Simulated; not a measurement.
# Geometry relaxation of SiHF3

The run: geometry relaxation of SiHF3. Method and program: CCSD(T)/cc-pVDZ, RHF.

The geometry comes from this level: PBE0-D4/def2-TZVP. Figures and captions count atoms from 1; the log counts them from 0 in places.

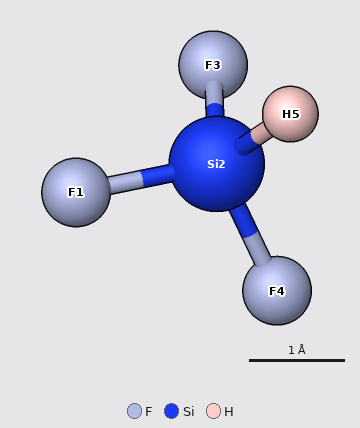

**Figure 1.** The structure as given in the input (ball-and-stick view, seen at a tilt; atoms are numbered from 1 in the order of the input). Bond lengths as drawn: F–Si 1.57 Å and H–Si 1.46 Å.

Input
```yaml
crystal:
  periodic: [false, false, false]
  atoms:
    - {symbol: F, position_ang: [-0.447100, -0.082200, 1.491300]}
    - {symbol: Si, position_ang: [0.040700, 0.001700, -0.001800]}
    - {symbol: F, position_ang: [-0.597100, 1.281400, -0.657200]}
    - {symbol: F, position_ang: [-0.495900, -1.263300, -0.767200]}
    - {symbol: H, position_ang: [1.499400, 0.062400, -0.065100]}
basis:
  gaussian:
    orbitals: cc-pVDZ
correlation:
  method: ccsd_t
  electrons: outside_noble_gas
total_charge: 0
scf:
  omitted_lower_state_checks: [cluster_reference, increment]
relax:
  f_tol: 0.002
```

Hardware: 1 thread of Arm Neoverse V1, 24 GiB of memory available, shared host.

Command:
```bash
dft run molecule.yaml --threads 1 --pin off --max-ram 3480MiB --events-out events.jsonl --progress --plain --runs-dir runs
```

What the program printed
```
The last accepted step is kept in runs//last_step.txt (removed where the run ends without a failure and the disk answers)
Functional definition: HF
  name "HF"
  exchange = exact_x
  correlation = 0
these checks for a lower state are left out or cut short: cluster_reference, increment
660 factors; integrals over basis functions are off by at most 3.8e-4 eV
mean field evaluation 1: about -15998.1528 eV, gradient 3.7e1 eV
mean field evaluation 2: about -15998.2128 eV, gradient 3.8e1 eV
mean field evaluation 4: about -16000.6633 eV, gradient 1.6e0 eV
mean field evaluation 8: about -16000.6805 eV, gradient 5.2e-2 eV
mean field -16000.68052139 eV, -588.0141635102 hartree, gradient 6.5e-7 eV, S^2 0.000000; 0 other end points of the search recorded, 0 dependent functions left out
8 core orbitals not correlated: weight in the atoms' cores, before any rotation towards them, 1.000 or more for the frozen orbitals, at most 0.000 for the correlated occupied ones
reference -16000.68052139 eV, -588.0141635102 hartree; 13, 13 occupied and 44, 44 virtual orbitals, 660 factors
second order -17.77441727 eV of doubles, -0.00000000 eV of singles
cycle   1  -17.65912184 eV  change    1.2e-1 eV  update   8.9e-2
cycle   2  -18.00246733 eV  change   -3.4e-1 eV  update   2.4e-2
cycle   3  -18.09388073 eV  change   -9.1e-2 eV  update   1.2e-2
cycle   4  -18.08546351 eV  change    8.4e-3 eV  update   2.1e-3
cycle   5  -18.08378115 eV  change    1.7e-3 eV  update   8.0e-4
cycle   6  -18.08425641 eV  change   -4.8e-4 eV  update   2.0e-4
cycle   7  -18.08416449 eV  change    9.2e-5 eV  update   5.8e-5
cycle   8  -18.08411468 eV  change    5.0e-5 eV  update   1.4e-5
cycle   9  -18.08411608 eV  change   -1.4e-6 eV  update   4.6e-6
perturbative correction -0.27138177 eV, -0.0099730960 hartree
the calculation of the forces begins
mean field evaluation 16: about -16000.6805 eV, gradient 6.5e-7 eV
relax step   1: F+E_penalty+E_count = -16019.03601924 eV  Δ(F+E_penalty+E_count) = +0.000e0 eV  max|allowed force component| = 2.189e0 eV/Å  Δτ_max = 0.0000 Å  (44 SCF iters, accepted)
these checks for a lower state are left out or cut short: starts, cluster_reference, orbital_swaps, neighbouring_geometries, increment
660 factors; integrals over basis functions are off by at most 3.9e-4 eV
mean field -16000.74148423 eV, -588.0164038534 hartree, gradient 2.3e-6 eV, S^2 0.000000; 0 other end points of the search recorded, 0 dependent functions left out
8 core orbitals not correlated: weight in the atoms' cores, before any rotation towards them, 1.000 or more for the frozen orbitals, at most 0.000 for the correlated occupied ones
reference -16000.74148423 eV, -588.0164038534 hartree; 13, 13 occupied and 44, 44 virtual orbitals, 660 factors
second order -17.83794668 eV of doubles, -0.00000000 eV of singles
cycle   1  -17.70162907 eV  change    1.4e-1 eV  update   9.2e-2
cycle   2  -18.05411725 eV  change   -3.5e-1 eV  update   2.5e-2
cycle   3  -18.14930585 eV  change   -9.5e-2 eV  update   1.3e-2
cycle   4  -18.14057885 eV  change    8.7e-3 eV  update   2.2e-3
cycle   5  -18.13871241 eV  change    1.9e-3 eV  update   8.6e-4
cycle   6  -18.13922224 eV  change   -5.1e-4 eV  update   2.2e-4
cycle   7  -18.13912738 eV  change    9.5e-5 eV  update   6.3e-5
cycle   8  -18.13907220 eV  change    5.5e-5 eV  update   1.6e-5
cycle   9  -18.13907373 eV  change   -1.5e-6 eV  update   5.2e-6
perturbative correction -0.27825360 eV, -0.0102256311 hartree
the calculation of the forces begins
relax step   2: F+E_penalty+E_count = -16019.15881156 eV  Δ(F+E_penalty+E_count) = -1.228e-1 eV  max|allowed force component| = 1.208e0 eV/Å  Δτ_max = 0.0236 Å  (43 SCF iters, accepted)
these checks for a lower state are left out or cut short: starts, cluster_reference, orbital_swaps, neighbouring_geometries, increment
660 factors; integrals over basis functions are off by at most 4.2e-4 eV
mean field evaluation 32: about -16000.7171 eV, gradient 4.9e-3 eV
mean field -16000.71710579 eV, -588.0155079622 hartree, gradient 2.7e-6 eV, S^2 0.000000; 0 other end points of the search recorded, 0 dependent functions left out
8 core orbitals not correlated: weight in the atoms' cores, before any rotation towards them, 1.000 or more for the frozen orbitals, at most 0.000 for the correlated occupied ones
reference -16000.71710579 eV, -588.0155079622 hartree; 13, 13 occupied and 44, 44 virtual orbitals, 660 factors
second order -17.91252351 eV of doubles, -0.00000000 eV of singles
cycle   1  -17.75066297 eV  change    1.6e-1 eV  update   9.5e-2
cycle   2  -18.11464277 eV  change   -3.6e-1 eV  update   2.6e-2
cycle   3  -18.21462698 eV  change   -1.0e-1 eV  update   1.3e-2
cycle   4  -18.20552159 eV  change    9.1e-3 eV  update   2.3e-3
cycle   5  -18.20338746 eV  change    2.1e-3 eV  update   9.4e-4
cycle   6  -18.20394771 eV  change   -5.6e-4 eV  update   2.4e-4
cycle   7  -18.20385078 eV  change    9.7e-5 eV  update   7.3e-5
cycle   8  -18.20378771 eV  change    6.3e-5 eV  update   1.8e-5
cycle   9  -18.20378947 eV  change   -1.8e-6 eV  update   6.2e-6
perturbative correction -0.28679268 eV, -0.0105394364 hartree
the calculation of the forces begins
relax step   3: F+E_penalty+E_count = -16019.20768793 eV  Δ(F+E_penalty+E_count) = -4.888e-2 eV  max|allowed force component| = 1.306e-1 eV/Å  Δτ_max = 0.0255 Å  (42 SCF iters, accepted)
these checks for a lower state are left out or cut short: starts, cluster_reference, orbital_swaps, neighbouring_geometries, increment
660 factors; integrals over basis functions are off by at most 4.2e-4 eV
mean field -16000.71932408 eV, -588.0155894829 hartree, gradient 2.7e-6 eV, S^2 0.000000; 0 other end points of the search recorded, 0 dependent functions left out
8 core orbitals not correlated: weight in the atoms' cores, before any rotation towards them, 1.000 or more for the frozen orbitals, at most 0.000 for the correlated occupied ones
reference -16000.71932408 eV, -588.0155894829 hartree; 13, 13 occupied and 44, 44 virtual orbitals, 660 factors
second order -17.91083073 eV of doubles, -0.00000000 eV of singles
cycle   1  -17.74962975 eV  change    1.6e-1 eV  update   9.5e-2
cycle   2  -18.11322647 eV  change   -3.6e-1 eV  update   2.6e-2
cycle   3  -18.21302737 eV  change   -1.0e-1 eV  update   1.3e-2
cycle   4  -18.20393484 eV  change    9.1e-3 eV  update   2.3e-3
cycle   5  -18.20181745 eV  change    2.1e-3 eV  update   9.3e-4
cycle   6  -18.20237333 eV  change   -5.6e-4 eV  update   2.4e-4
cycle   7  -18.20227631 eV  change    9.7e-5 eV  update   7.2e-5
cycle   8  -18.20221364 eV  change    6.3e-5 eV  update   1.8e-5
cycle   9  -18.20221557 eV  change   -1.9e-6 eV  update   6.1e-6
perturbative correction -0.28656857 eV, -0.0105312009 hartree
the calculation of the forces begins
relax step   4: F+E_penalty+E_count = -16019.20810822 eV  Δ(F+E_penalty+E_count) = -4.203e-4 eV  max|allowed force component| = 1.663e-2 eV/Å  Δτ_max = 0.0040 Å  (42 SCF iters, accepted)
these checks for a lower state are left out or cut short: starts, cluster_reference, orbital_swaps, neighbouring_geometries, increment
660 factors; integrals over basis functions are off by at most 4.2e-4 eV
mean field -16000.71915214 eV, -588.0155831642 hartree, gradient 2.7e-6 eV, S^2 0.000000; 0 other end points of the search recorded, 0 dependent functions left out
8 core orbitals not correlated: weight in the atoms' cores, before any rotation towards them, 1.000 or more for the frozen orbitals, at most 0.000 for the correlated occupied ones
reference -16000.71915214 eV, -588.0155831642 hartree; 13, 13 occupied and 44, 44 virtual orbitals, 660 factors
second order -17.91104365 eV of doubles, -0.00000000 eV of singles
cycle   1  -17.74976876 eV  change    1.6e-1 eV  update   9.5e-2
cycle   2  -18.11338295 eV  change   -3.6e-1 eV  update   2.6e-2
cycle   3  -18.21318854 eV  change   -1.0e-1 eV  update   1.3e-2
cycle   4  -18.20409628 eV  change    9.1e-3 eV  update   2.3e-3
cycle   5  -18.20197805 eV  change    2.1e-3 eV  update   9.3e-4
cycle   6  -18.20253407 eV  change   -5.6e-4 eV  update   2.4e-4
cycle   7  -18.20243718 eV  change    9.7e-5 eV  update   7.2e-5
cycle   8  -18.20237435 eV  change    6.3e-5 eV  update   1.8e-5
cycle   9  -18.20237606 eV  change   -1.7e-6 eV  update   6.1e-6
perturbative correction -0.28658679 eV, -0.0105318703 hartree
the calculation of the forces begins
relax step   5: F+E_penalty+E_count = -16019.20811500 eV  Δ(F+E_penalty+E_count) = -6.773e-6 eV  max|allowed force component| = 1.164e-2 eV/Å  Δτ_max = 0.0005 Å  (42 SCF iters, accepted)
these checks for a lower state are left out or cut short: starts, cluster_reference, orbital_swaps, neighbouring_geometries, increment
660 factors; integrals over basis functions are off by at most 4.2e-4 eV
mean field evaluation 64: about -16000.7192 eV, gradient 4.1e-4 eV
mean field -16000.71920122 eV, -588.0155849676 hartree, gradient 2.7e-6 eV, S^2 0.000000; 0 other end points of the search recorded, 0 dependent functions left out
8 core orbitals not correlated: weight in the atoms' cores, before any rotation towards them, 1.000 or more for the frozen orbitals, at most 0.000 for the correlated occupied ones
reference -16000.71920122 eV, -588.0155849676 hartree; 13, 13 occupied and 44, 44 virtual orbitals, 660 factors
second order -17.91103678 eV of doubles, -0.00000000 eV of singles
cycle   1  -17.74975227 eV  change    1.6e-1 eV  update   9.5e-2
cycle   2  -18.11335355 eV  change   -3.6e-1 eV  update   2.6e-2
cycle   3  -18.21315308 eV  change   -1.0e-1 eV  update   1.3e-2
cycle   4  -18.20406079 eV  change    9.1e-3 eV  update   2.3e-3
cycle   5  -18.20194254 eV  change    2.1e-3 eV  update   9.3e-4
cycle   6  -18.20249867 eV  change   -5.6e-4 eV  update   2.4e-4
cycle   7  -18.20240134 eV  change    9.7e-5 eV  update   7.2e-5
cycle   8  -18.20233867 eV  change    6.3e-5 eV  update   1.8e-5
cycle   9  -18.20234052 eV  change   -1.8e-6 eV  update   6.1e-6
perturbative correction -0.28657668 eV, -0.0105314987 hartree
the calculation of the forces begins
relax step   6: F+E_penalty+E_count = -16019.20811841 eV  Δ(F+E_penalty+E_count) = -3.415e-6 eV  max|allowed force component| = 1.524e-4 eV/Å  Δτ_max = 0.0005 Å  (42 SCF iters, accepted)
these checks for a lower state are left out or cut short: cluster_reference, increment
660 factors; integrals over basis functions are off by at most 4.2e-4 eV
mean field -16000.71920122 eV, -588.0155849676 hartree, gradient 2.7e-6 eV, S^2 0.000000; 1 other end points of the search recorded, 0 dependent functions left out
8 core orbitals not correlated: weight in the atoms' cores, before any rotation towards them, 1.000 or more for the frozen orbitals, at most 0.000 for the correlated occupied ones
reference -16000.71920122 eV, -588.0155849676 hartree; 13, 13 occupied and 44, 44 virtual orbitals, 660 factors
second order -17.91103678 eV of doubles, -0.00000000 eV of singles
cycle   1  -17.74975227 eV  change    1.6e-1 eV  update   9.5e-2
cycle   2  -18.11335350 eV  change   -3.6e-1 eV  update   2.6e-2
cycle   3  -18.21315309 eV  change   -1.0e-1 eV  update   1.3e-2
cycle   4  -18.20406073 eV  change    9.1e-3 eV  update   2.3e-3
cycle   5  -18.20194256 eV  change    2.1e-3 eV  update   9.3e-4
cycle   6  -18.20249864 eV  change   -5.6e-4 eV  update   2.4e-4
cycle   7  -18.20240133 eV  change    9.7e-5 eV  update   7.2e-5
cycle   8  -18.20233865 eV  change    6.3e-5 eV  update   1.8e-5
cycle   9  -18.20234051 eV  change   -1.9e-6 eV  update   6.1e-6
perturbative correction -0.28657668 eV, -0.0105314986 hartree
the calculation of the forces begins
mean field evaluation 96: about -16000.7192 eV, gradient 2.7e-6 eV
```

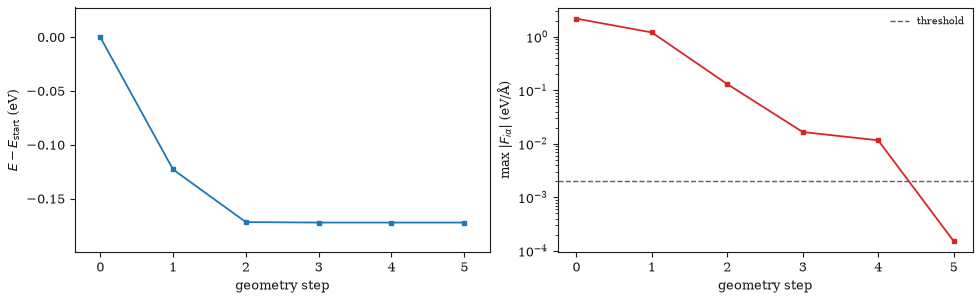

**Figure 2.** Progress of the relaxation, step by step (the first geometry is step 0 here and step 1 in the log).

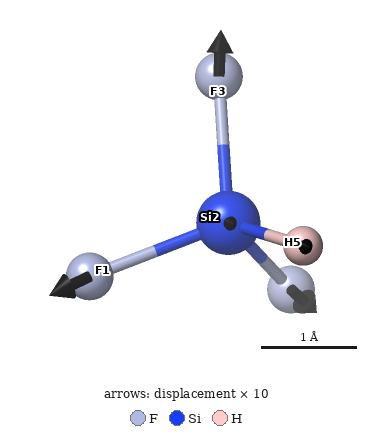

**Figure 3.** The starting structure with the displacements as black arrows, magnified 10 times (ball-and-stick view, seen at a tilt). The two geometries are laid on each other by the best rigid fit. Over 5 geometry steps the energy falls by 0.172 eV. The largest force component goes from 2.2 to 0.00015 eV/Å. The largest moves after the best rigid fit, 0.050 Å, are those of F1, F3 and F4. Largest moves by element: F 0.050 Å, H 0.014 Å, Si 0.012 Å. Among the contacts that change: F1–Si2 1.573 → 1.626 Å. (Atoms are counted from 1 in the order of the input.)

```
Total energy: -16019.20811840 eV, -588.6950401419 hartree
Atom 0 at    -0.453241    -0.084584     1.540300 Å, force     0.000050     0.000007    -0.000137 eV/Å
Atom 1 at     0.052275     0.002176    -0.002269 Å, force    -0.000152    -0.000007     0.000006 eV/Å
Atom 2 at    -0.608235     1.324238    -0.679374 Å, force     0.000065    -0.000116     0.000059 eV/Å
Atom 3 at    -0.503714    -1.304815    -0.792991 Å, force     0.000055     0.000116     0.000071 eV/Å
Atom 4 at     1.512915     0.062985    -0.065666 Å, force    -0.000018    -0.000000     0.000000 eV/Å
Dipole moment:     0.329023     0.013698    -0.014281 e Å
Checks for a lower state left out: cluster_reference, increment
```

Trajectory as extended XYZ (Å, eV, eV/Å), 6 frames, from step=1 to step=6
```
5
Properties=species:S:1:pos:R:3:forces:R:3 step=1 energy=-16019.03602
F    -0.4471   -0.0822    1.4913   -0.6581  -0.1203   2.1758
Si    0.0407    0.0017   -0.0018    2.1893   0.0905  -0.0903
F    -0.5971    1.2814   -0.6572   -0.8791   1.8735  -0.9608
F    -0.4959   -1.2633   -0.7672   -0.7311  -1.8472  -1.1213
H     1.4994    0.0624   -0.0651    0.0790   0.0034  -0.0034
5
Properties=species:S:1:pos:R:3:forces:R:3 step=2 energy=-16019.15881
F    -0.4488   -0.0833    1.5148   -0.3539  -0.0621   1.1103
Si    0.0434    0.0018   -0.0019    1.2082   0.0500  -0.0499
F    -0.6012    1.3020   -0.6679   -0.4666   0.9546  -0.4892
F    -0.4984   -1.2832   -0.7796   -0.3911  -0.9427  -0.5710
H     1.5049    0.0626   -0.0653    0.0034   0.0002  -0.0002
5
Properties=species:S:1:pos:R:3:forces:R:3 step=3 energy=-16019.20769
F    -0.4562   -0.0846    1.5391    0.0442   0.0030  -0.0298
Si    0.0565    0.0024   -0.0025   -0.1306  -0.0055   0.0055
F    -0.6110    1.3230   -0.6786    0.0471  -0.0228   0.0109
F    -0.5066   -1.3038   -0.7922    0.0451   0.0255   0.0130
H     1.5172    0.0632   -0.0659   -0.0058  -0.0002   0.0002
5
Properties=species:S:1:pos:R:3:forces:R:3 step=4 energy=-16019.20811
F    -0.4537   -0.0846    1.5400    0.0024  -0.0001   0.0036
Si    0.0525    0.0022   -0.0023    0.0100   0.0004  -0.0004
F    -0.6086    1.3240   -0.6792    0.0020   0.0033  -0.0018
F    -0.5041   -1.3046   -0.7928    0.0023  -0.0030  -0.0021
H     1.5139    0.0630   -0.0657   -0.0166  -0.0007   0.0007
5
Properties=species:S:1:pos:R:3:forces:R:3 step=5 energy=-16019.20811
F    -0.4534   -0.0846    1.5402    0.0004   0.0000   0.0008
Si    0.0522    0.0022   -0.0023    0.0106   0.0004  -0.0005
F    -0.6084    1.3242   -0.6793    0.0003   0.0008  -0.0004
F    -0.5039   -1.3048   -0.7930    0.0004  -0.0007  -0.0005
H     1.5134    0.0630   -0.0657   -0.0116  -0.0005   0.0005
5
Properties=species:S:1:pos:R:3:forces:R:3 step=6 energy=-16019.20812
F    -0.4532   -0.0846    1.5403    0.0001   0.0000  -0.0001
Si    0.0523    0.0022   -0.0023   -0.0002   0.0000   0.0000
F    -0.6082    1.3242   -0.6794    0.0001  -0.0001   0.0001
F    -0.5037   -1.3048   -0.7930    0.0001   0.0001   0.0001
H     1.5129    0.0630   -0.0657    0.0000   0.0000   0.0000
```

Key numbers

```csv
quantity,value
outcome,converged
total energy,−588.695040 hartree
SCF energy,−588.015585 hartree
MP2 energy,−588.673803 hartree
CCSD energy,−588.684509 hartree
correlation energy,−0.679455 hartree
(T) correction,−0.010531 hartree
basis functions,65
largest force,0.000 eV/Å
T1 diagnostic,0.013
SCF solution under orbital rotations,stable
wall time,65 s
peak memory,0.22 GiB
```
